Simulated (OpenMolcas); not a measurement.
# H3PO (SMILES OP): APF/ANO-S-MB

What is the adiabatic singlet–triplet gap of H3PO at APF/ANO-S-MB? 

The results are computed with OpenMolcas 26.06.

9 further runs of the same task are left out: 1 that didn't finish, 8 set aside as unsound or not needed.

## Step 1: The system as given

H3PO has 5 atoms, charge 0, and is taken as a singlet. SMILES: `OP`. The shape is that of a GFN2-xTB optimisation. This is one conformer, not always the lowest. The run starts from this shape.

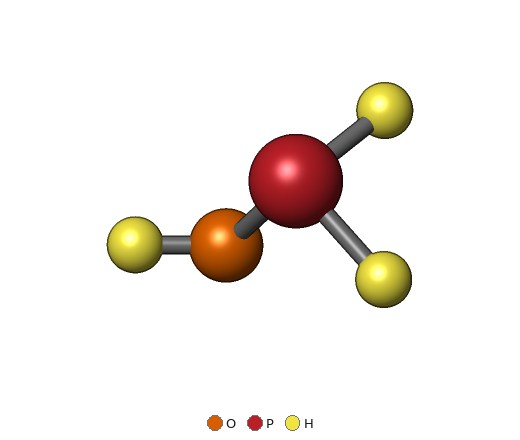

The structure, seen from a chosen angle (oxygen orange, phosphorus red, hydrogen yellow).

## Step 2: A geometry optimisation at APF/ANO-S-MB

job.input reads:

```
&GATEWAY
COORD
5
bohr
O      0.61778926    -1.01759862     1.44471452
P      0.14280660     0.44482263    -1.25678126
H      2.08536947    -2.07849087     1.43626744
H     -2.43300349    -0.15414496    -1.44040594
H     -0.41296185     2.80541182    -0.18379476
BASIS
ANO-S-MB
GROUP
NoSym
>>> EXPORT MOLCAS_MAXITER=60
>>> Do While
&SEWARD
&SCF
KSDFT
HYB_GGA_XC_APF
PRORBITALS
0
&SLAPAF
>>> EndDo
```

On the command line:

```console
$ export MOLCAS_MEM=1860
$ pymolcas job.input > job.log
```

The log of the run:

```text
--- Start Module: gateway ---
[...]
--- Stop Module: gateway /rc=_RC_ALL_IS_WELL_ ---
[...]
      Basis functions           17
[...]
       Convergence after   9 Iterations
[...]
::    Total KS-DFT energy                            -418.0197944011
[...]
 *              Molecular gradients               *
 **************************************************
  Irreducible representation: a
 ------------------------------------------------------------------------------------------
                              X                       Y                       Z
 ------------------------------------------------------------------------------------------
  O1                5.36053506268121E-02    6.08134900240120E-03   -1.08808531367700E-01
  P2               -5.37505578998503E-02   -1.65400209688049E-02    1.24865061518049E-01
  H3               -8.13713916790408E-02    6.01934458489077E-02   -3.39166272911667E-03
  H4                6.84151885986903E-02    1.51376048668348E-02    1.06907069520556E-02
  H5                1.31014103534028E-02   -6.48723787493535E-02   -2.33555743732954E-02
 ------------------------------------------------------------------------------------------
[...]
--- Start Module: slapaf ---
[...]
 Geometry is converged in  20 iterations to a Minimum Structure
*****************************************************************************************************************
*****************************************************************************************************************
++ Geometry section
********************************************************************************
  Geometrical information of the final structure
********************************************************************************
  NOTE: on convergence the final predicted structure will be printed here.
  This is not identical to the structure printed in the head of the output.
 *********************************************************
[...]
--- Stop Module: slapaf /rc=_RC_INVOKED_OTHER_MODULE_ ---
--- Start Module: last_energy ---
[...]
       Convergence after   7 Iterations
[...]
::    Total KS-DFT energy                            -418.0748937536
[...]
      Total spin, S                                     0.0000000000
[...]
      Total electronic charge=   26.000000
      Total            charge=   -0.000000
[...]
      Dipole Moment (debye):
      Origin of the operator (angstrom)=    0.1496   -0.0383   -0.1699
                   X=  4.3129E-01               Y=  4.1509E-02               Z= -6.6960E-01           Total=  7.9755E-01
      Quadrupole Moment (debye*angstrom):
[...]
--- Stop Module: last_energy /rc=_RC_ALL_IS_WELL_ ---
[...]
```

Wall time 64 s (1 thread of Arm Neoverse V1, shared host); peak memory 0.37 GiB.

Steps, from the record of the run:

```
step  energy from the first frame kept (eV)  largest force (eV/Å)
   0                                 0.0000                7.0420
   1                                -1.0198                4.1555
   2                                -1.4288                1.6113
   3                                -1.4692                0.9110
   4                                -1.4794                0.3693
   5                                -1.4752                0.3735
   6                                -1.4937                0.2204
   7                                -1.4965                0.1134
   8                                -1.4970                0.1444
   9                                -1.4991                0.0365
  10                                -1.4993                0.0277
  11                                -1.4992                0.0219
  12                                -1.4992                0.0410
  13                                -1.4993                0.0190
  14                                -1.4993                0.0177
  15                                -1.4993                0.0139
  16                                -1.4993                0.0082
  17                                -1.4993                0.0017
  18                                -1.4993                0.0039
  19                                -1.4993                0.0023
```

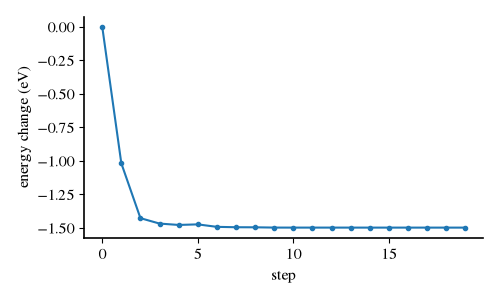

Energy along the run.

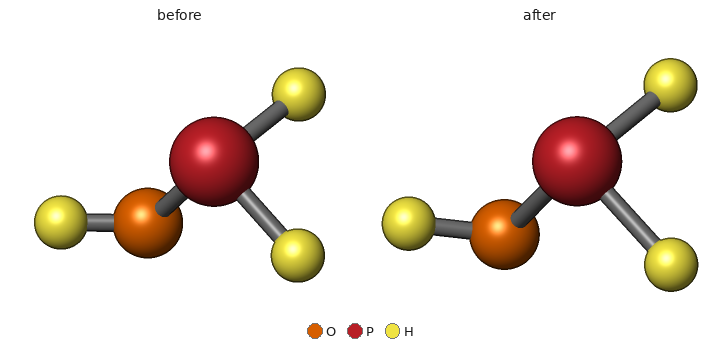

Before and after, at one scale.

After the run. Bond lengths: O1–P2 1.906 Å, O1–H3 1.076 Å, P2–H4 1.560 Å, P2–H5 1.560 Å. Angles: O1–P2–H4 94.8°, O1–P2–H5 95.1°, P2–O1–H3 103.8°, H4–P2–H5 91.6°.

## Step 3: The triplet

job.input reads:

```
* H3OP Kohn-Sham DFT
>>> EXPORT MOLCAS_PRINT=2
&gateway
coord
5
bohr
O      0.61778926    -1.01759862     1.44471452
P      0.14280660     0.44482263    -1.25678126
H      2.08536947    -2.07849087     1.43626744
H     -2.43300349    -0.15414496    -1.44040594
H     -0.41296185     2.80541182    -0.18379476
basis
ANO-S-MB
group
NoSym
>>> EXPORT MOLCAS_MAXITER=60
>>> Do While
&seward
&scf
uhf
spin
3
ksdft
HYB_GGA_XC_APF
prorbitals
0
&slapaf
>>> EndDo
```

On the command line:

```console
$ export MOLCAS_MEM=1860
$ pymolcas job.input > job.log
```

The log of the run:

```text
--- Start Module: gateway ---
[...]
--- Stop Module: gateway /rc=_RC_ALL_IS_WELL_ ---
[...]
      Basis functions           17
[...]
       Convergence after  17 Iterations
[...]
::    Total KS-DFT energy                            -417.7993811568
[...]
 *              Molecular gradients               *
 **************************************************
  Irreducible representation: a
 ------------------------------------------------------------------------------------------
                              X                       Y                       Z
 ------------------------------------------------------------------------------------------
  O1                4.75608343774230E-02    4.73074198399202E-02   -2.05482155574575E-01
  P2               -7.20543188195455E-03   -1.01166001093684E-01    2.51091675091977E-01
  H3               -9.42750496626470E-02    7.92311199233051E-02   -2.10222562970709E-02
  H4                5.89476371848017E-02    3.43203343114440E-02    8.34058293101347E-03
  H5               -5.02799001760046E-03   -5.96928729809791E-02   -3.29278461513507E-02
 ------------------------------------------------------------------------------------------
[...]
--- Start Module: slapaf ---
[...]
 Geometry is converged in  30 iterations to a Minimum Structure
*****************************************************************************************************************
*****************************************************************************************************************
++ Geometry section
********************************************************************************
  Geometrical information of the final structure
********************************************************************************
  NOTE: on convergence the final predicted structure will be printed here.
  This is not identical to the structure printed in the head of the output.
 *********************************************************
[...]
--- Stop Module: slapaf /rc=_RC_INVOKED_OTHER_MODULE_ ---
--- Start Module: last_energy ---
[...]
       Convergence after   5 Iterations
[...]
::    Total KS-DFT energy                            -418.0035707226
[...]
      Total spin, S                                     1.0016308747
[...]
      Total electronic charge=   26.000000
      Total            charge=   -0.000000
[...]
      Dipole Moment (debye):
      Origin of the operator (angstrom)=    0.0846   -0.0775    0.0803
                   X= -7.6182E-01               Y= -5.9255E-01               Z= -1.0191E+00           Total=  1.4036E+00
      Quadrupole Moment (debye*angstrom):
[...]
--- Stop Module: last_energy /rc=_RC_ALL_IS_WELL_ ---
[...]
```

Wall time 2.3 min (1 thread of Arm Neoverse V1, shared host); peak memory 0.37 GiB.

The path in brief:

```
step  energy from the first frame kept (eV)  largest force (eV/Å)
   0                                 0.0000               13.9252
   2                                -3.0408                6.5037
   4                                -4.4704                2.7100
   6                                -5.0252                1.4245
   8                                -5.3180                0.5740
  10                                -5.4605                0.2662
  12                                -5.5106                0.0504
  14                                -5.5214                0.2991
  16                                -5.5404                0.2601
  18                                -5.5483                0.1196
  20                                -5.5501                0.4406
  22                                -5.5523                0.2412
  24                                -5.5560                0.0234
  26                                -5.5562                0.0343
  28                                -5.5563                0.0183
  29                                -5.5563                0.0024
```

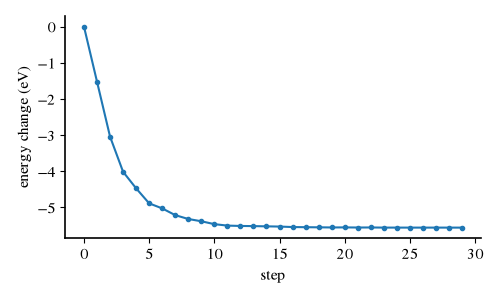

Energy along the run.

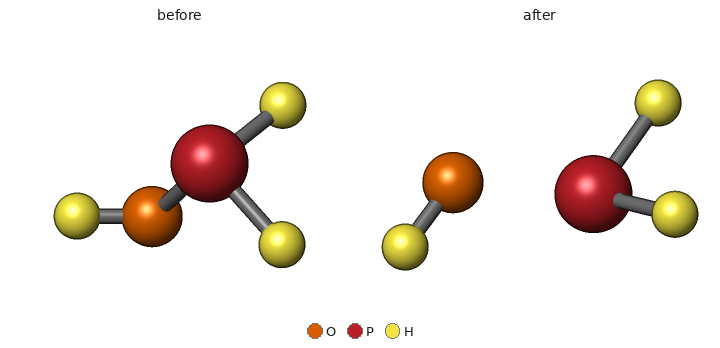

Before and after, at one scale.

After the run. Bond lengths: O1–H3 1.102 Å, P2–H4 1.567 Å, P2–H5 1.551 Å. Angles: H4–P2–H5 93.2°. A long bond or contact: O1–P2 2.439 Å.

## Step 4: Summary of results

Level: APF/ANO-S-MB.

| quantity | value |
| --- | --- |
| singlet: total energy at the end | -418.07489 Eh |
| singlet: dipole moment | 0.80 D |
| singlet: HOMO energy | -8.47 eV |
| singlet: LUMO energy | -1.43 eV |
| singlet: HOMO–LUMO gap | 7.03 eV |
| triplet: total energy at the end | -418.00357 Eh |
| triplet: dipole moment | 1.40 D |
| triplet: HOMO energy (highest over α and β) | -8.07 eV |
| triplet: LUMO energy (lowest over α and β) | -4.34 eV |
| triplet: ⟨S²⟩ | 2.005 |
| adiabatic energy of the triplet above the singlet (no zero-point term) | 1.941 eV |

What this shows: The adiabatic energy of the triplet above the singlet (no zero-point term) is 1.94 eV (45 kcal/mol). The second species lost a bond as it relaxed, so this leads to another structure. In a minimal basis such a difference can be off by several eV, whatever the method. The optimisation (singlet) took 19 steps and changed the energy by -1.499 eV. The optimisation (triplet) took 29 steps and changed the energy by -5.556 eV.
